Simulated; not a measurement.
**What a change does: single-point calculation on GeSi**

System: GeSi (slab, 4 atoms in the cell).
Method of run A: DFT PBE+D3(BJ), scalar-relativistic, plane waves, PAW, PAW set soft_1, no spin polarisation.

Text and figures count atoms from 1; the logs count them from 0 in places.

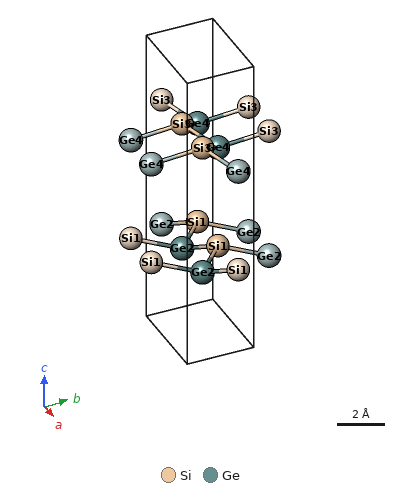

The structure (ball-and-stick view of the 2 × 1 repeat of the cell, with the vacuum cut short, seen slightly off an axis; neighbours outside the cell are drawn fainter; atoms are numbered from 1 in the order of the input).

**The input, run A**
```yaml
crystal:
  lattice:
    - [3.9206519405, 0.0, 0.0]
    - [-1.9603259702, 3.3953841799, 0.0]
    - [0.0, 0.0, 18.6760170038]
  atoms:
    - { symbol: Si, position: [0.3333333333, 0.6666666667, 0.2724354182] }
    - { symbol: Ge, position: [0.6666666667, 0.3333333333, 0.2409507337] }
    - { symbol: Si, position: [0.6666666667, 0.3333333333, 0.5395163756] }
    - { symbol: Ge, position: [0.3333333333, 0.6666666667, 0.5080316911] }
basis:
  ecutwfc: 420
kpoints:
  mp_grid: { grid: [9, 9, 1] }
hamiltonian:
  xc: pbe
  pseudopotentials: { kind: paw, paw: { folder: soft_1 } }
  dispersion: d3bj
scf:
  occupations: { method: gaussian, width: 0.1 }
output:
  forces: true
  eigenvalues: true
efield:
  axis: 3
  dipole_correction: true
  ramp_width: 0.04
```

Launched with:
```bash
dft run input.yaml --threads 1 --pin off --max-ram 3072MiB --backend cpu --events-out ev --progress --plain --runs-dir out
```

Hardware: 1 thread of AMD EPYC (Zen 5), 32 GiB of memory available, shared host.

**Output, shortened to warnings, some set-up lines, iterations and results (run A)**
```
Basis set: ecut = 420 eV, 4935 PW (Γ), exchange–correlation on 54×54×250 points (8 copies of the dense FFT grid, shifted against one another)
Symmetry: 6 space group operations
k-points: 12 of 81 (time reversal used)
Initial density: superposition of atomic densities (neutral atoms: chi_scale 0, normalization atom)
[...]
SCF iter   1: F=—  HF=-9860.474600 eV  |F-HF|=—  |Δ(HF+E_count)|=         —  Δρ=2.26e-2  dr2=1.38e0  ethr=3.10e-3  p=0.000 e·Å  D=1.04e-6 V/Å  ΔV_dip=-0.00 eV  …
SCF iter   2: F=—  HF=-9860.175358 eV  |F-HF|=—  |Δ(HF+E_count)|=   2.99e-1  Δρ=6.32e-3  dr2=2.19e-1  ethr=3.10e-3  p=-0.019 e·Å  D=-1.39e-2 V/Å  ΔV_dip=0.26 eV  …
SCF iter   3: F=—  HF=-9860.106340 eV  |F-HF|=—  |Δ(HF+E_count)|=   6.90e-2  Δρ=2.37e-3  dr2=5.85e-2  ethr=6.07e-4  p=0.018 e·Å  D=1.28e-2 V/Å  ΔV_dip=-0.24 eV  …
SCF iter   4: F=—  HF=-9860.100410 eV  |F-HF|=—  |Δ(HF+E_count)|=   5.93e-3  Δρ=1.31e-3  dr2=1.37e-2  ethr=1.63e-4  p=-0.020 e·Å  D=-1.44e-2 V/Å  ΔV_dip=0.27 eV  …
SCF iter   5: F=—  HF=-9860.099395 eV  |F-HF|=—  |Δ(HF+E_count)|=   1.02e-3  Δρ=6.13e-4  dr2=2.29e-3  ethr=3.82e-5  p=-0.012 e·Å  D=-8.48e-3 V/Å  ΔV_dip=0.16 eV  …
SCF iter   6: F=—  HF=-9860.099213 eV  |F-HF|=—  |Δ(HF+E_count)|=   1.82e-4  Δρ=1.60e-4  dr2=1.10e-4  ethr=6.37e-6  p=-0.009 e·Å  D=-6.54e-3 V/Å  ΔV_dip=0.12 eV  …
SCF iter   7: F=—  HF=-9860.099233 eV  |F-HF|=—  |Δ(HF+E_count)|=   1.93e-5  Δρ=4.56e-5  dr2=9.44e-6  ethr=3.05e-7  p=-0.009 e·Å  D=-6.21e-3 V/Å  ΔV_dip=0.12 eV  …
SCF iter   8: F=—  HF=-9860.099210 eV  |F-HF|=—  |Δ(HF+E_count)|=   2.24e-5  Δρ=1.49e-5  dr2=1.21e-6  ethr=2.62e-8  p=-0.008 e·Å  D=-6.18e-3 V/Å  ΔV_dip=0.12 eV  …
SCF iter   9: F=—  HF=-9860.099210 eV  |F-HF|=—  |Δ(HF+E_count)|=   3.61e-7  Δρ=6.81e-6  dr2=1.43e-7  ethr=3.35e-9  p=-0.008 e·Å  D=-6.15e-3 V/Å  ΔV_dip=0.11 eV  …
SCF iter  10: F=-9860.099211 eV  HF=-9860.099211 eV  |F-HF|=1.12e-8  |Δ(HF+E_count)|=   2.25e-7  Δρ=2.11e-6  dr2=1.37e-8  ethr=2.78e-10  p=-0.008 e·Å  D=-6.15e-3 V/Å  …
SCF 1 converged in 10 iterations: F = -9860.099211 eV  dr2 = 1.37e-8
SCF converged after 10 iterations
Free energy (F): -9860.099211 eV
Harris-Foulkes:  -9860.099211 eV  (|F-HF|=1.12e-8)
Internal energy: -9860.098322 eV  (E = F + TS)
E sigma→0 (E₀):  -9860.098766 eV
Entropy (-TS):   -0.000889 eV (-0.222 meV/atom)
Fermi energy:    -0.441125 eV
Dipole field:    D = -0.006163 V/Å  (p = -0.008468 e·Å, saw-weighted, corrected)
Work function:   Φ+ = 4.5950 eV   Φ− = 4.4799 eV
Levels:          The Fermi level and band energies are counted from a zero that moves with the ramp; work functions are not
--- Per-component energies (eV) ---
  E_band       = -581.977801
  E_kinetic    = 261.461321
  E_local      = -13416.367785  (includes V_loc(G=0)·N_el)
  E_nonlocal   = 479.392785
  E_hartree    = 6448.217245
  E_xc         = -253.037277
  E_vxc        = -221.072522  (∫ρ·V_xc dr)
  E_paw        = -5047.039471  (= ΣΔE_a)
  E_vpaw       = -581.790275  (= ΣTr[D̂ρ^β])
  E_aug_tail   = 0.000118  (compensation charges beyond the density's cutoff)
  E_efield     = 0.000026  (sawtooth field / dipole correction)
  E_vefield    = -0.036187  (∫n·V_field dr)
  E_ewald      = 1668.102117
  E_disp       = -0.827400  (pairwise vdW)
  E_smearing   = -0.000889  (= −TS)
  E_closure    = 0.000000  (closes the sum)
  Σ components = -9860.099211   (vs F -9860.099211, Δ=0.00e0)
--- Forces (eV/Å), atoms counted from 1 ---
  atom   1  Si     0.00000000    -0.00000000     0.10914057
  atom   2  Ge    -0.00000000     0.00000000     0.02154022
  atom   3  Si     0.00000000     0.00000000    -0.02193585
  atom   4  Ge     0.00000000    -0.00000000    -0.10875124
  max |Σ_I F_I| component: 6.30e-6 eV/Å
```

The input of run B differs as follows (lines with − go, lines with + come):
```diff
-    - { symbol: Si, position: [0.6666666667, 0.3333333333, 0.5395163756] }
-    - { symbol: Ge, position: [0.3333333333, 0.6666666667, 0.5080316911] }
+    - { symbol: Si, position: [0.8333333333, 0.6666666667, 0.5395163756] }
+    - { symbol: Ge, position: [0.5, 1.0, 0.5080316911] }
```

Predict how the results change.

With the same functional and potentials, run B lies 0.09 meV per atom higher. The number of SCF iterations is the same. The irreducible k-points go from 12 to 25. On the same kind of shared host run B took about 1.8 times as long.

**Output, shortened to warnings, some set-up lines, iterations and results (run B)**
```
Basis set: ecut = 420 eV, 4935 PW (Γ), exchange–correlation on 54×54×250 points (8 copies of the dense FFT grid, shifted against one another)
Symmetry: 2 space group operations
k-points: 25 of 81 (time reversal used)
Initial density: superposition of atomic densities (neutral atoms: chi_scale 0, normalization atom)
[...]
SCF iter   1: F=—  HF=-9860.475296 eV  |F-HF|=—  |Δ(HF+E_count)|=         —  Δρ=2.26e-2  dr2=1.38e0  ethr=3.10e-3  p=0.000 e·Å  D=1.04e-6 V/Å  ΔV_dip=-0.00 eV  …
SCF iter   2: F=—  HF=-9860.175905 eV  |F-HF|=—  |Δ(HF+E_count)|=   2.99e-1  Δρ=6.34e-3  dr2=2.19e-1  ethr=3.10e-3  p=-0.021 e·Å  D=-1.52e-2 V/Å  ΔV_dip=0.28 eV  …
SCF iter   3: F=—  HF=-9860.104833 eV  |F-HF|=—  |Δ(HF+E_count)|=   7.11e-2  Δρ=2.28e-3  dr2=5.24e-2  ethr=6.10e-4  p=0.014 e·Å  D=1.02e-2 V/Å  ΔV_dip=-0.19 eV  …
SCF iter   4: F=—  HF=-9860.100840 eV  |F-HF|=—  |Δ(HF+E_count)|=   3.99e-3  Δρ=1.30e-3  dr2=1.81e-2  ethr=1.46e-4  p=-0.023 e·Å  D=-1.69e-2 V/Å  ΔV_dip=0.32 eV  …
SCF iter   5: F=—  HF=-9860.099289 eV  |F-HF|=—  |Δ(HF+E_count)|=   1.55e-3  Δρ=6.94e-4  dr2=4.17e-3  ethr=5.03e-5  p=-0.015 e·Å  D=-1.06e-2 V/Å  ΔV_dip=0.20 eV  …
SCF iter   6: F=—  HF=-9860.098867 eV  |F-HF|=—  |Δ(HF+E_count)|=   4.22e-4  Δρ=1.88e-4  dr2=2.21e-4  ethr=1.16e-5  p=-0.010 e·Å  D=-7.54e-3 V/Å  ΔV_dip=0.14 eV  …
SCF iter   7: F=—  HF=-9860.098872 eV  |F-HF|=—  |Δ(HF+E_count)|=   4.98e-6  Δρ=5.00e-5  dr2=1.02e-5  ethr=6.13e-7  p=-0.009 e·Å  D=-6.76e-3 V/Å  ΔV_dip=0.13 eV  …
SCF iter   8: F=—  HF=-9860.098854 eV  |F-HF|=—  |Δ(HF+E_count)|=   1.78e-5  Δρ=1.67e-5  dr2=1.61e-6  ethr=2.83e-8  p=-0.009 e·Å  D=-6.74e-3 V/Å  ΔV_dip=0.13 eV  …
SCF iter   9: F=—  HF=-9860.098854 eV  |F-HF|=—  |Δ(HF+E_count)|=   2.91e-7  Δρ=7.15e-6  dr2=2.00e-7  ethr=4.46e-9  p=-0.009 e·Å  D=-6.71e-3 V/Å  ΔV_dip=0.13 eV  …
SCF iter  10: F=-9860.098855 eV  HF=-9860.098855 eV  |F-HF|=7.11e-9  |Δ(HF+E_count)|=   2.07e-7  Δρ=2.18e-6  dr2=1.82e-8  ethr=2.78e-10  p=-0.009 e·Å  D=-6.69e-3 V/Å  …
SCF 1 converged in 10 iterations: F = -9860.098855 eV  dr2 = 1.82e-8
SCF converged after 10 iterations
Free energy (F): -9860.098855 eV
Harris-Foulkes:  -9860.098855 eV  (|F-HF|=7.11e-9)
Internal energy: -9860.097684 eV  (E = F + TS)
E sigma→0 (E₀):  -9860.098269 eV
Entropy (-TS):   -0.001171 eV (-0.293 meV/atom)
Fermi energy:    -0.442448 eV
Dipole field:    D = -0.006746 V/Å  (p = -0.009268 e·Å, saw-weighted, corrected)
Work function:   Φ+ = 4.5995 eV   Φ− = 4.4735 eV
Levels:          The Fermi level and band energies are counted from a zero that moves with the ramp; work functions are not
--- Per-component energies (eV) ---
  E_band       = -581.981367
  E_kinetic    = 261.433533
  E_local      = -13416.242012  (includes V_loc(G=0)·N_el)
  E_nonlocal   = 479.382310
  E_hartree    = 6448.150641
  E_xc         = -253.027811
  E_vxc        = -221.058803  (∫ρ·V_xc dr)
  E_paw        = -5047.022528  (= ΣΔE_a)
  E_vpaw       = -581.760256  (= ΣTr[D̂ρ^β])
  E_aug_tail   = 0.000116  (compensation charges beyond the density's cutoff)
  E_efield     = 0.000031  (sawtooth field / dipole correction)
  E_vefield    = -0.039602  (∫n·V_field dr)
  E_ewald      = 1668.055704
  E_disp       = -0.827668  (pairwise vdW)
  E_smearing   = -0.001171  (= −TS)
  E_closure    = 0.000000  (closes the sum)
  Σ components = -9860.098855   (vs F -9860.098855, Δ=0.00e0)
--- Forces (eV/Å), atoms counted from 1 ---
  atom   1  Si     0.00000000     0.00063378     0.10416502
  atom   2  Ge     0.00000000     0.00098314     0.03208530
  atom   3  Si     0.00000000     0.00170926    -0.02892763
  atom   4  Ge    -0.00000000    -0.00332663    -0.10733066
  max |Σ_I F_I| component: 7.97e-6 eV/Å
```

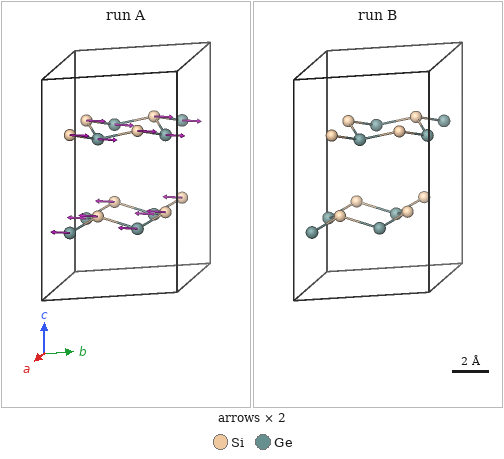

The two input geometries at one scale (ball-and-stick view of the 2 × 2 repeat of the cell, with the vacuum cut short, seen slightly off an axis). The pink arrows on the first give the shifts of the atoms relative to the cell, magnified 2 times. The largest moves, 0.57 Å, are those of Si and Ge atoms. Largest moves by element: Si 0.57 Å, Ge 0.57 Å. The cell doesn't change.

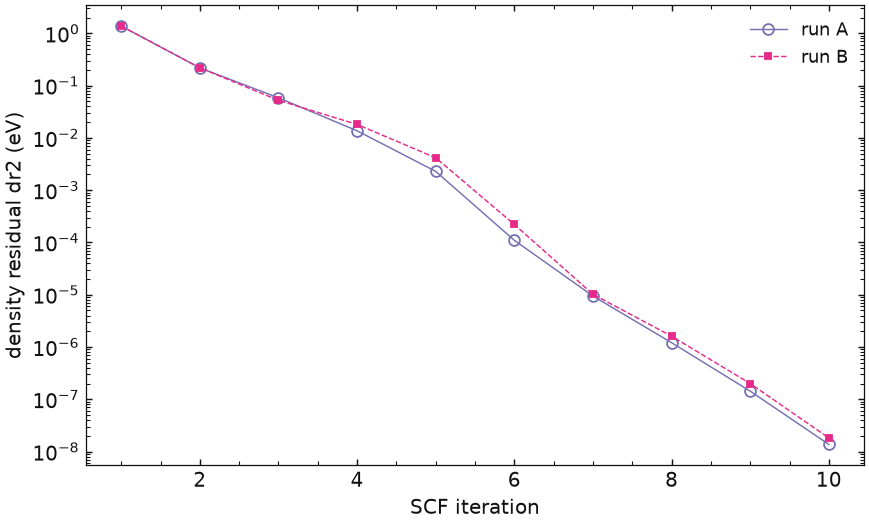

Convergence of the two runs: density residual dr2 against the SCF iteration. Run A takes 10 iterations in all, and run B takes 10.

**The two runs side by side**

| quantity | run A | run B |
| --- | --- | --- |
| outcome | converged | converged |
| free energy per atom (eV) | −2465.0248 | −2465.0247 |
| gap on the mesh (eV) | 0.21 | 0.19 |
| work function (eV) | 4.59 | 4.60 |
| largest force (eV/Å) | 0.109 | 0.107 |
| SCF iterations | 10 | 10 |
| irreducible k-points | 12 | 25 |
| plane waves at Γ | 4935 | 4935 |
| wall time (shared host) | 2.2 s | 4.1 s |
